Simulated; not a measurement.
# What ZnBr2 (model cell, started as rutile) distorts into, part 2 of 2

Which phase does ZnBr2 (model cell, started as rutile) fall into along its unstable mode, and how much energy does it gain?

DFT PBEsol, scalar-relativistic, plane waves, PAW.

So far. Step 2 (Phonons on a q mesh): Symmetry leaves 2 wavevectors to solve. The lowest mode among them, the acoustic zeros apart, lies at q = (0, 0, -0.5) and is imaginary, 51.0i cm⁻¹, so the energy falls along it. Step 3 (The mode frozen in, largest atomic shift 0 Å): At this level the gap is 1.79 eV on the k-mesh of the self-consistent run, which can miss the band edges.

The structure was built from a prototype and need not be the compound's stable phase.

### Step 4. The mode frozen in, largest atomic shift 0.22 Å

The atoms are moved along the unstable eigenvector, the largest shift by 0.22 Å, with the cell fixed.

The input, input.yaml:

```yaml
crystal:
  lattice:
    - [6.3778174714, 0.0, 0.0]
    - [0.0, 6.3778174714, 0.0]
    - [0.0, 0.0, 7.4190816726]
  atoms:
    - { symbol: Zn, position: [-0.0243913365, -0.0243913365, 0.0] }
    - { symbol: Zn, position: [0.0243913365, 0.0243913365, 0.5] }
    - { symbol: Zn, position: [0.4756086635, 0.5243913365, 0.25] }
    - { symbol: Zn, position: [0.5243913365, 0.4756086635, 0.75] }
    - { symbol: Br, position: [0.3160510805, 0.3160510805, 0.0] }
    - { symbol: Br, position: [0.3046564864, 0.3046564864, 0.5] }
    - { symbol: Br, position: [0.6953435136, 0.6953435136, 0.0] }
    - { symbol: Br, position: [0.6839489195, 0.6839489195, 0.5] }
    - { symbol: Br, position: [0.8160510805, 0.1839489195, 0.25] }
    - { symbol: Br, position: [0.8046564864, 0.1953435136, 0.75] }
    - { symbol: Br, position: [0.1953435136, 0.8046564864, 0.25] }
    - { symbol: Br, position: [0.1839489195, 0.8160510805, 0.75] }
kpoints:
  mp_grid: { grid: [4, 4, 4] }
hamiltonian:
  xc: pbesol
scf:
  occupations: { method: gaussian, width: 0.02 }
output:
  forces: true
  stress: true
  eigenvalues: true
```

Run with:

```console
$ dft run input.yaml --threads 8 --pin off --max-ram 14336MiB --backend cpu --events-out ev --progress --plain --runs-dir out
```

Numbers of over 12 decimals in the logs are rounded to 6 here.

The program printed:

```text
[...]
Crystal: 12 atoms, lattice volume = 301.783 Å³
Basis set: ecut = 420 eV, 5909 PW (Γ), exchange–correlation on 90×90×100 points (8 copies of the dense FFT grid, shifted against one another)
Bands: 64, of which v1, the nominal top of the filled ones, is band 52 counted from 1 (51 counted from 0)
Symmetry: 8 space group operations
[...]
k-points: 18 of 64
[...]
k-point 0: bands = [... 48 lower, 3.4404, 3.4647, 3.4647, 3.7809, 5.7046, 7.4069, 7.4069, 8.3987, ... 4 higher]
  k-point 1: bands = [... 48 lower, 3.0982, 3.5095, 3.5428, 3.7088, 6.3088, 6.9654, 8.2380, 8.8987, ... 4 higher]
  k-point 2: bands = [... 48 lower, 3.3834, 3.3834, 3.5241, 3.5241, 6.8217, 6.8217, 9.1175, 9.1175, ... 4 higher]
  k-point 17: bands = [... 48 lower, 3.3628, 3.3628, 3.3628, 3.3628, 7.6297, 7.6297, 7.6297, 7.6297, ... 4 higher]
[key lines of the parts left out:]
SCF converged after 8 iterations
Free energy (F): -35024.348053 eV
Fermi energy:    4.742703 eV
P = ⅓ Tr σ = 0.5515 GPa (5.515 kbar)
```

It took 4.6 s on 8 threads of Intel Xeon 6975P-C (Granite Rapids), shared host; peak memory 1.1 GiB; 27 s of CPU time.

This step gave:

- pressure: 0.5515 GPa
- gap on the k-mesh: 1.924 eV
- energy from the undistorted cell: -1.949 meV/atom

The energy, extrapolated to zero smearing, is -1.95 meV/atom against the undistorted cell.

The run ends at a pressure of 0.55 GPa, with forces up to 0.18 eV/Å.

### Step 5. Energy along the mode, all amplitudes (two of the runs are shown above)

An imaginary frequency means negative curvature, so the energy should fall and then rise again as anharmonic terms take over.

Numbers from this step:

* depth at the lowest point sampled: 1.949 meV/atom
* largest atomic shift at that point: 0.22 Å

The energy from the parent by largest atomic shift:

| largest atomic shift (Å) | energy from the parent (meV/atom) |
| --- | --- |
| 0.000 | 0 |
| 0.040 | -0.184 |
| 0.080 | -0.689 |
| 0.140 | -1.70 |
| 0.220 | -1.95 |
| 0.320 | 5.32 |

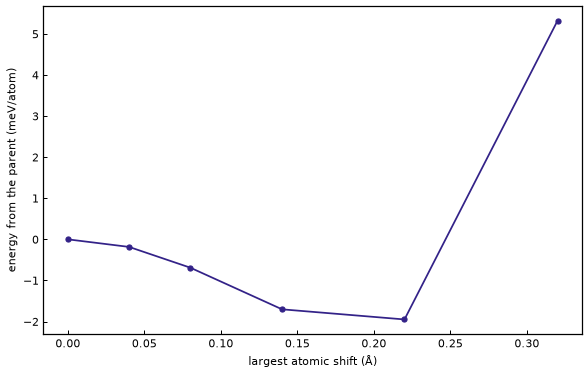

Energy from the parent against largest atomic shift.

Displacement at unit largest shift by atom:

| atom | x (Å) | y (Å) | z (Å) | size |
| --- | --- | --- | --- | --- |
| Zn1 | -0.707 | -0.707 | 0.000 | 1.000 |
| Zn2 | 0.707 | 0.707 | 0.000 | 1.000 |
| Zn3 | -0.707 | 0.707 | 0.000 | 1.000 |
| Zn4 | 0.707 | -0.707 | 0.000 | 1.000 |
| Br5 | 0.165 | 0.165 | 0.000 | 0.233 |
| Br6 | -0.165 | -0.165 | 0.000 | 0.233 |
| Br7 | 0.165 | 0.165 | 0.000 | 0.233 |
| Br8 | -0.165 | -0.165 | 0.000 | 0.233 |
| Br9 | 0.165 | -0.165 | 0.000 | 0.233 |
| Br10 | -0.165 | 0.165 | 0.000 | 0.233 |
| Br11 | 0.165 | -0.165 | 0.000 | 0.233 |
| Br12 | -0.165 | 0.165 | 0.000 | 0.233 |

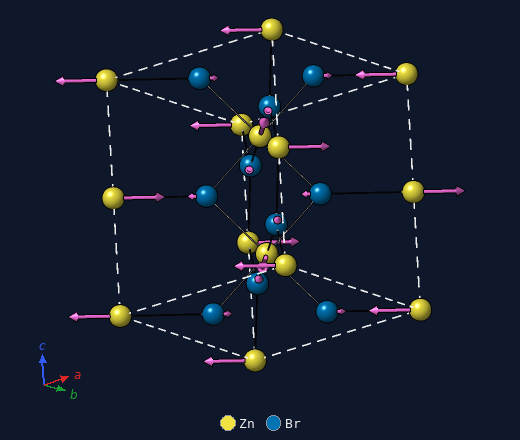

Displacement at unit largest shift as arrows, the longest 1.000 Å. Some periodic images of atoms are drawn too.

The lowest of the steps tried is at 0.22 Å, 1.95 meV/atom below the parent; the bottom of the well need not coincide with a step.

### Step 6. Relaxing from the distorted cell

Starting from the lowest point found, all atoms and the cell are let go, so that strain and other modes of the same symmetry can join in.

input.yaml: that of step 4 with these lines changed.

```diff
@@ -23,3 +23,3 @@
 scf:
-  occupations: { method: gaussian, width: 0.02 }
+  occupations: { method: fixed }
 output:
@@ -28 +28,6 @@
   eigenvalues: true
+relax:
+  adjacent_minimum: "off"
+  f_tol: 0.002
+  max_steps: 120
+  cell: { stress_tol: 0.03 }
```

The program printed:

```text
[...]
Crystal: 12 atoms, lattice volume = 301.783 Å³
Basis set: ecut = 420 eV, 5909 PW (Γ), exchange–correlation on 90×90×100 points (8 copies of the dense FFT grid, shifted against one another)
Bands: 64, of which v1, the nominal top of the filled ones, is band 52 counted from 1 (51 counted from 0)
Symmetry: 8 space group operations
[...]
k-points: 18 of 64
[...]
SCF iter   1: F=—  HF=-35024.354649 eV  |F-HF|=—  |Δ(HF+E_count)|=         —  Δρ=3.29e-3  dr2=3.19e-2  ethr=1.77e-3  ⟨swp⟩=5.4  Hψ=4722  notcnv=0  defer=167
[...]
SCF iter   7: F=-35024.348053 eV  HF=-35024.348053 eV  |F-HF|=2.08e-8  |Δ(HF+E_count)|=   5.54e-7  Δρ=3.16e-6  dr2=4.10e-8  ethr=9.62e-11  ⟨swp⟩=17.8  Hψ=8052  notcnv=0
SCF 1 converged in 7 iterations: F = -35024.348053 eV  dr2 = 4.10e-8
[...]
relax step   1: F+E_penalty+E_count = -35024.34805316 eV  Δ(F+E_penalty+E_count) = +0.000e0 eV  max|allowed force component| = 1.293e-1 eV/Å  Δτ_max = 0.0000 Å  P = +0.552 GPa  Ω = 301.783 Å³  (7 SCF iters, dr2 threshold 1.00e-7 eV, accepted)
Crystal: 12 atoms, lattice volume = 312.274 Å³
Basis set: ecut = 420 eV, 6141 PW (Γ), exchange–correlation on 90×90×100 points (8 copies of the dense FFT grid, shifted against one another)
[...]
iter 1 solved again at ethr=4.71e-5 eV; its pass at ethr=3.10e-3 eV (dr2=4.89e-2 eV) is discarded
[...]
SCF iter   6: F=-35024.404020 eV  HF=-35024.404020 eV  |F-HF|=1.17e-7  |Δ(HF+E_count)|=   3.07e-6  Δρ=8.49e-6  dr2=2.54e-7  ethr=1.15e-9  ⟨swp⟩=15.1  Hψ=7591  notcnv=0
SCF 2 converged in 6 iterations: F = -35024.404020 eV  dr2 = 2.54e-7
[...]
relax step   2: F+E_penalty+E_count = -35024.40402045 eV  Δ(F+E_penalty+E_count) = -5.597e-2 eV  max|allowed force component| = 5.162e-2 eV/Å  Δτ_max = 0.0475 Å  P = -0.074 GPa  Ω = 312.274 Å³  energy of the carried Pulay correction = -2.918e-3 eV  (6 SCF iters, dr2 threshold 1.20e-6 eV, accepted)
Crystal: 12 atoms, lattice volume = 325.334 Å³
Basis set: ecut = 420 eV, 6337 PW (Γ), exchange–correlation on 90×90×100 points (8 copies of the dense FFT grid, shifted against one another)
[...]
SCF iter   7: F=-35024.463047 eV  HF=-35024.463047 eV  |F-HF|=7.16e-8  |Δ(HF+E_count)|=   4.64e-7  Δρ=4.08e-6  dr2=7.29e-8  ethr=1.15e-9  ⟨swp⟩=16.2  Hψ=8297  notcnv=0
SCF 3 converged in 7 iterations: F = -35024.463047 eV  dr2 = 7.29e-8
relax step   3: F+E_penalty+E_count = -35024.46304670 eV  Δ(F+E_penalty+E_count) = -5.903e-2 eV  max|allowed force component| = 1.295e-1 eV/Å  Δτ_max = 0.0708 Å  P = -0.494 GPa  Ω = 325.334 Å³  energy of the carried Pulay correction = -6.415e-3 eV  (7 SCF iters, dr2 threshold 1.20e-6 eV, accepted)
[... from here on, the SCF cycles and remarks between the steps are left out ...]
relax step   4: F+E_penalty+E_count = -35024.49629342 eV  Δ(F+E_penalty+E_count) = -3.325e-2 eV  max|allowed force component| = 2.043e-1 eV/Å  Δτ_max = 0.0818 Å  P = -0.484 GPa  Ω = 336.574 Å³  energy of the carried Pulay correction = -9.310e-3 eV  (7 SCF iters, dr2 threshold 1.20e-6 eV, accepted)
relax step   5: F+E_penalty+E_count = -35024.55403585 eV  Δ(F+E_penalty+E_count) = -5.774e-2 eV  max|allowed force component| = 8.658e-2 eV/Å  Δτ_max = 0.1537 Å  P = -0.351 GPa  Ω = 357.198 Å³  energy of the carried Pulay correction = -1.437e-2 eV  (7 SCF iters, dr2 threshold 1.20e-6 eV, accepted)
relax step   6: F+E_penalty+E_count = -35024.58996358 eV  Δ(F+E_penalty+E_count) = -3.593e-2 eV  max|allowed force component| = 1.802e-2 eV/Å  Δτ_max = 0.0501 Å  P = +0.163 GPa  Ω = 345.563 Å³  energy of the carried Pulay correction = -1.155e-2 eV  (7 SCF iters, dr2 threshold 4.96e-7 eV, accepted)
relax step   7: F+E_penalty+E_count = -35024.59051486 eV  Δ(F+E_penalty+E_count) = -5.513e-4 eV  max|allowed force component| = 8.410e-3 eV/Å  Δτ_max = 0.0028 Å  P = -0.035 GPa  Ω = 346.992 Å³  energy of the carried Pulay correction = -1.190e-2 eV  (6 SCF iters, dr2 threshold 7.99e-8 eV, accepted)
relax step   8: F+E_penalty+E_count = -35024.59063608 eV  Δ(F+E_penalty+E_count) = -1.212e-4 eV  max|allowed force component| = 1.196e-3 eV/Å  Δτ_max = 0.0019 Å  P = +0.002 GPa  Ω = 346.763 Å³  energy of the carried Pulay correction = -1.185e-2 eV  (7 SCF iters, dr2 threshold 4.83e-9 eV, accepted)
relax step   9: F+E_penalty+E_count = -35024.60635713 eV  Δ(F+E_penalty+E_count) = -1.572e-2 eV  max|allowed force component| = 2.288e-3 eV/Å  Δτ_max = 0.0000 Å  P = +0.035 GPa  Ω = 346.763 Å³  stress off target by 5.34e-2 GPa  SCF on the basis re-selected at this cell (its energy is not comparable with the rows above)  (9 SCF iters)
relax step  10: F+E_penalty+E_count = -35024.60644712 eV  Δ(F+E_penalty+E_count) = -8.999e-5 eV  max|allowed force component| = 2.348e-3 eV/Å  Δτ_max = 0.0062 Å  P = +0.006 GPa  Ω = 348.161 Å³  energy of the carried Pulay correction = -3.345e-4 eV  (7 SCF iters, dr2 threshold 7.12e-9 eV, accepted)
relax step  11: F+E_penalty+E_count = -35024.60621493 eV  Δ(F+E_penalty+E_count) = +2.322e-4 eV  max|allowed force component| = 4.301e-3 eV/Å  Δτ_max = 0.0058 Å  P = -0.000 GPa  Ω = 349.169 Å³  energy of the carried Pulay correction = -5.793e-4 eV  (8 SCF iters, dr2 threshold 3.45e-10 eV, accepted)
relax step  12: F+E_penalty+E_count = -35024.60631441 eV  Δ(F+E_penalty+E_count) = -9.949e-5 eV  max|allowed force component| = 2.556e-4 eV/Å  Δτ_max = 0.0016 Å  P = -0.000 GPa  Ω = 348.995 Å³  energy of the carried Pulay correction = -5.349e-4 eV  (7 SCF iters, dr2 threshold 1.16e-9 eV, accepted)
[...]
SCF iter   1: F=—  HF=-35024.606145 eV  |F-HF|=—  |Δ(HF+E_count)|=         —  Δρ=7.45e-5  dr2=4.67e-7  ethr=7.44e-7  ⟨swp⟩=3.5  Hψ=7859  notcnv=0  defer=178
eigensolver tolerance schedule: the retry pair's looser diagonalisation over-reported the residual by 1656.12 of it (diagonalisation noise at 0.66 of the residual, at the tolerance the schedule requests for it); recorded, not acted on — ethr = c·dr2/N_el stays at c = 1.0e-1
[...]
SCF iter   2: F=—  HF=-35024.606666 eV  |F-HF|=—  |Δ(HF+E_count)|=   5.21e-4  Δρ=3.86e-5  dr2=2.52e-7  ethr=4.49e-10  ⟨swp⟩=3.2  Hψ=2807  notcnv=0  defer=174
[...]
SCF iter   6: F=-35024.606852 eV  HF=-35024.606852 eV  |F-HF|=1.99e-9  |Δ(HF+E_count)|=   4.09e-9  Δρ=1.32e-7  dr2=2.39e-11  ethr=1.00e-12  ⟨swp⟩=17.4  Hψ=7832  notcnv=0
SCF 13 converged in 6 iterations: F = -35024.606852 eV  dr2 = 2.39e-11
relax step  13: F+E_penalty+E_count = -35024.60685195 eV  Δ(F+E_penalty+E_count) = -5.375e-4 eV  max|allowed force component| = 2.857e-4 eV/Å  Δτ_max = 0.0000 Å  P = -0.001 GPa  Ω = 348.995 Å³  stress off target by 1.59e-3 GPa  SCF on the basis re-selected at this cell (its energy is not comparable with the rows above)  (6 SCF iters)
[...]
SCF converged after 6 iterations
Free energy (F): -35024.606852 eV
[...]
Internal energy: -35024.606852 eV  (E = F + TS)
E sigma→0 (E₀):  -35024.606852 eV
Fermi energy:    2.177849 eV
[...]
--- Forces (eV/Å), atoms counted from 1 ---
  atom   1  Zn     0.00010523     0.00010523    -0.00000000
  atom   2  Zn    -0.00010523    -0.00010523    -0.00000000
  atom   3  Zn     0.00010523    -0.00010523     0.00000000
  atom   4  Zn    -0.00010523     0.00010523     0.00000000
  atom   5  Br    -0.00011553    -0.00011553     0.00000000
  atom   6  Br    -0.00028574    -0.00028574    -0.00000000
  atom   7  Br     0.00028574     0.00028574    -0.00000000
  atom   8  Br     0.00011553     0.00011553     0.00000000
  atom   9  Br    -0.00011553     0.00011553    -0.00000000
  atom  10  Br    -0.00028574     0.00028574     0.00000000
  atom  11  Br     0.00028574    -0.00028574     0.00000000
  atom  12  Br     0.00011553    -0.00011553    -0.00000000
  max |Σ_I F_I| component: 4.77e-18 eV/Å
--- Stress (GPa, compression-positive) ---
       -0.001134       0.000000       0.000000
        0.000000      -0.001134      -0.000000
        0.000000      -0.000000      -0.001587
  P = ⅓ Tr σ = -0.0013 GPa (-0.013 kbar)
--- Band table (eV; the first three rows and the last of 18) ---
  k-point 0: bands = [... 48 lower, 1.8078, 1.8566, 2.1218, 2.1218, 4.7893, 6.1738, 6.1738, 7.1853, ... 8 higher]
  k-point 1: bands = [... 48 lower, 1.6839, 1.8600, 1.8622, 1.9605, 5.3663, 6.0150, 6.6197, 7.5472, ... 8 higher]
  k-point 2: bands = [... 48 lower, 1.7640, 1.7640, 1.9235, 1.9235, 5.9854, 5.9854, 7.3952, 7.3952, ... 8 higher]
  k-point 17: bands = [... 48 lower, 1.7851, 1.7851, 1.7851, 1.7851, 6.4357, 6.4357, 6.4357, 6.4357, ... 8 higher]
--- Relaxed structure (11 steps of the walk, 11 accepted, 2 SCFs on fresh bases) ---
  F+E_penalty+E_count = -35024.60685195 eV   max|allowed force component| = 2.857e-4 eV/Å   (the final SCF, on the basis selected at the relaxed cell)
  cell:  # Å, volume = 348.9949 Å³
    - [6.957710, 0.0, 0.0]
    - [0.0, 6.957710, 0]
    - [0.0, 0, 7.209190]
  atoms:
    - { symbol: Zn, position: [-0.060737, -0.060737, 0] }
    - { symbol: Zn, position: [0.060737, 0.060737, 0.500000] }
    - { symbol: Zn, position: [0.439263, 0.560737, 0.250000] }
    - { symbol: Zn, position: [0.560737, 0.439263, 0.75] }
    - { symbol: Br, position: [0.345427, 0.345427, 0] }
    - { symbol: Br, position: [0.309358, 0.309358, 0.500000] }
    - { symbol: Br, position: [0.690642, 0.690642, 0] }
    - { symbol: Br, position: [0.654573, 0.654573, 0.500000] }
    - { symbol: Br, position: [0.845427, 0.154573, 0.250000] }
    - { symbol: Br, position: [0.809358, 0.190642, 0.75] }
    - { symbol: Br, position: [0.190642, 0.809358, 0.250000] }
    - { symbol: Br, position: [0.154573, 0.845427, 0.75] }
```

Run time: 68 s. Hardware: 8 threads; peak memory 1.3 GiB.

Relaxation path:

| step | energy less that of the first step (eV) | largest force component (eV/Å) | pressure (GPa) | volume (Å³) |
| --- | --- | --- | --- | --- |
| 1 | 0.0000 | 0.1293 | 0.55 | 301.78 |
| 2 | -0.0560 | 0.0516 | -0.07 | 312.27 |
| 3 | -0.1150 | 0.1295 | -0.49 | 325.33 |
| 4 | -0.1482 | 0.2043 | -0.48 | 336.57 |
| 5 | -0.2060 | 0.0866 | -0.35 | 357.20 |
| 6 | -0.2419 | 0.0180 | 0.16 | 345.56 |
| 7 | -0.2425 | 0.0084 | -0.03 | 346.99 |
| 8 | -0.2426 | 0.0012 | 0.00 | 346.76 |
| 9* | -0.2583 | 0.0023 | 0.03 | 346.76 |
| 10 | -0.2584 | 0.0023 | 0.01 | 348.16 |
| 11 | -0.2582 | 0.0043 | 0.00 | 349.17 |
| 12 | -0.2583 | 0.0003 | 0.00 | 348.99 |
| 13* | -0.2588 | 0.0003 | 0.00 | 348.99 |

Relaxation steps marked * repeat the geometry before them on a plane-wave basis chosen anew for their cell, so energy and pressure can jump there.

The run keeps the 8 symmetry operations that it works with, so distortions that break them were not tested.

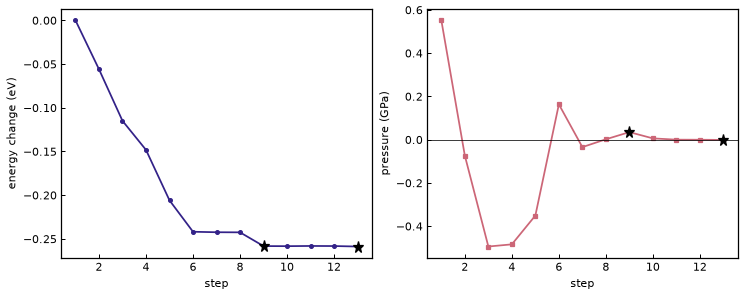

Energy and pressure along the relaxation. Stars mark steps on a basis chosen anew.

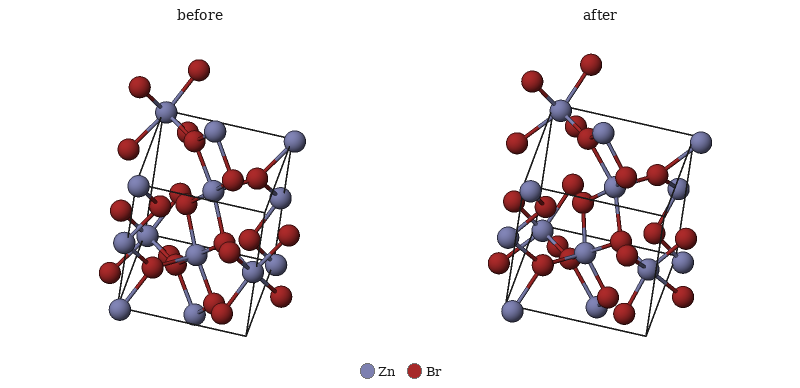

The structure before and after the relaxation, drawn at the same scale.

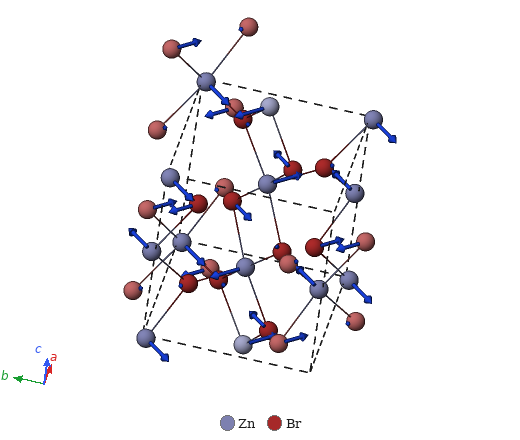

Displacements in the relaxation, exaggerated, measured against the changing cell; the longest in the cell stands for 0.36 Å. Some periodic images of atoms are drawn too.

| conventional cell, symmetrised | before | after | change |
| --- | --- | --- | --- |
| a (Å) | 6.378 | 6.958 | +9.1 % |
| b (Å) | 6.378 | 6.958 | +9.1 % |
| c (Å) | 7.419 | 7.209 | -2.8 % |
| volume (Å³/atom) | 25.15 | 29.08 | +15.6 % |

The atoms that moved most (Å, as changes of fractional coordinates times the final cell):

| atom | dx | dy | dz | length |
| --- | --- | --- | --- | --- |
| Zn2 | 0.253 | 0.253 | 0.000 | 0.358 |
| Zn3 | -0.253 | 0.253 | 0.000 | 0.358 |
| Zn4 | 0.253 | -0.253 | 0.000 | 0.358 |
| Zn1 | -0.253 | -0.253 | 0.000 | 0.358 |
| Br5 | 0.204 | 0.204 | 0.000 | 0.289 |
| Br8 | -0.204 | -0.204 | 0.000 | 0.289 |
| Br9 | 0.204 | -0.204 | 0.000 | 0.289 |
| Br12 | -0.204 | 0.204 | 0.000 | 0.289 |

The relaxed structure:

```xyz
12
Lattice="6.9577 0.0000 0.0000 0.0000 6.9577 0.0000 0.0000 0.0000 7.2092" Properties=species:S:1:pos:R:3 pbc="T T T"
Zn   -0.4226   -0.4226    0.0000
Zn    0.4226    0.4226    3.6046
Zn    3.0563    3.9014    1.8023
Zn    3.9014    3.0563    5.4069
Br    2.4034    2.4034    0.0000
Br    2.1524    2.1524    3.6046
Br    4.8053    4.8053    0.0000
Br    4.5543    4.5543    3.6046
Br    5.8822    1.0755    1.8023
Br    5.6313    1.3264    5.4069
Br    1.3264    5.6313    1.8023
Br    1.0755    5.8822    5.4069
```

This step gave:

- pressure: -0.001285 GPa
- gap on the k-mesh: 2.611 eV
- volume per atom: 29.08 Å³

The distorted start has space group P4_32_12; the relaxation ends in P4_32_12.

### Step 7. What came out

| Quantity | Value |
| --- | --- |
| unstable mode of the parent | q = (0, 0, -0.5), 51i cm⁻¹ |
| depth at the lowest point sampled | 1.95 meV/atom |
| largest atomic shift at that point | 0.22 Å |
| space group reached (within 0.01 Å) | P4_32_12 |
| energy gained over the parent (first relaxation, on the mesh of the frozen mode) | 23.5 meV/atom |
| volume per atom, phase reached | 29.1 Å³ |
| gap on the k-mesh, phase reached | 2.61 eV |

In words: Along this mode the structure falls into P4_32_12, 23.5 meV/atom below the parent. At the parent's cell the well is 1.949 meV/atom deep on the steps tried, with its lowest point at a shift of 0.22 Å. Relaxing atoms and cell changes the gain by +21.57 meV/atom against the lowest step (energies at zero smearing). Most of the total comes from this relaxation. The modes of the phase reached were not computed on this path. Of the 6 patterns followed to their end from this parent, this one ends 2.56 meV/atom above the lowest, Pmn2_1. Each path keeps the symmetry of its pattern, so a lower phase may lie along a pattern not tried. With the field response the log warns that the k mesh is coarse for the force constants too, so the frequencies may not be converged. The q mesh is too sparse to interpolate, so only the solved wavevectors are given. The program warns that the interpolation holds no quadrupole term, so branches close to Γ can be off in this crystal. The volume moved by more than a tenth on the k mesh of the start, so the energy gain is rough. The starting cell was built on a prototype and not taken from a measurement, so the phase need not exist.

[Logs are printed without paths, hosts, clocks, repeated set-up lines and the standing remarks that a program may print on its own settings, such as how far it seeks lower states.]

[Hosts, paths, dates, database ids (printed as entryN), source tags and the programs' standing remarks are cut or masked in the printed files.]
